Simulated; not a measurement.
C3H2F (SMILES [CH+]=C=CF) (charge +1)

The calculation's input:

```
crystal:
  periodic: [false, false, false]
  atoms:
    - {symbol: C, position_ang: [0.424300, -0.161534, 0.005380]}
    - {symbol: C, position_ang: [-0.227061, 0.548092, -0.966168]}
    - {symbol: C, position_ang: [1.026265, -0.835184, 0.829042]}
    - {symbol: F, position_ang: [-0.898983, 1.590999, -0.672730]}
    - {symbol: H, position_ang: [1.552785, -1.420720, 1.564860]}
    - {symbol: H, position_ang: [-0.218937, 0.282067, -2.025843]}
basis:
  gaussian: {orbitals: def2-TZVPD}
total_charge: 1
hamiltonian: {xc: pbe0}
output: {forces: true, orbitals: {seedname: orbitals}}
```

Run with:

```sh
dft run input.yaml --threads 1 --pin off --max-ram 2610MiB --events-out events.jsonl --progress --plain --runs-dir runs
```

Geometry: B3LYP/6-31G*.

Level of theory: isolated molecule in a Gaussian basis; Kohn-Sham density functional theory, functional PBE0.

> What will maps of the electron density and electron localisation function show?

C–C (1.22 Å): ρ at the midpoint is about 2.8 e/Å³; the ELF peaks at about 0.85 between the atoms; a multiple bond.
C–F (1.27 Å): the density is about 2.8 e/Å³ at the midpoint; the ELF peaks at about 0.85 between the atoms: a shared but strongly polarised pair.
C–H (1.08 Å): ρ at the midpoint is about 2.2 e/Å³; the ELF climbs to about 1 towards the hydrogen, as it does in any bond to H (an ordinary covalent bond to hydrogen).
C–C (1.37 Å): ρ at the midpoint is about 2.3 e/Å³; the ELF peaks at about 0.95 between the atoms; localised, covalent bonding.

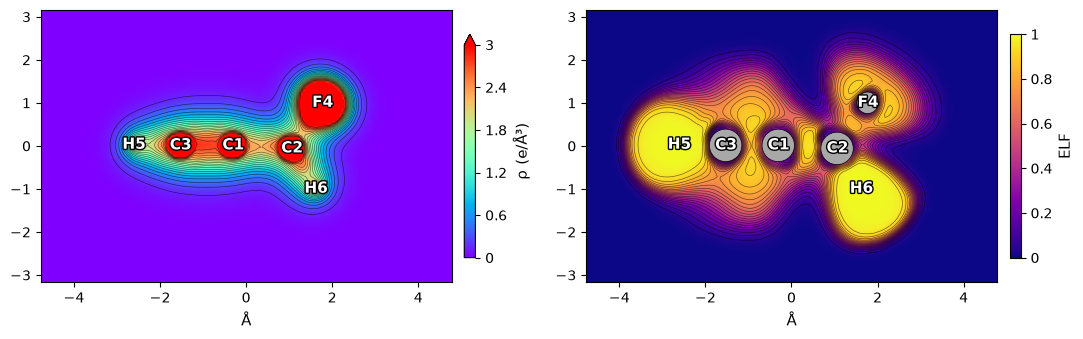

Computed electron density and electron localisation function on the molecular plane, in this order. Grey discs cover the atomic cores in the ELF map. 

Cost: the run behind this (6 atoms in its input) took 5.1 s (wall time) on one thread of Intel Xeon Platinum 8259CL (Skylake/Cascade Lake). The host was shared, and the program was a development build.
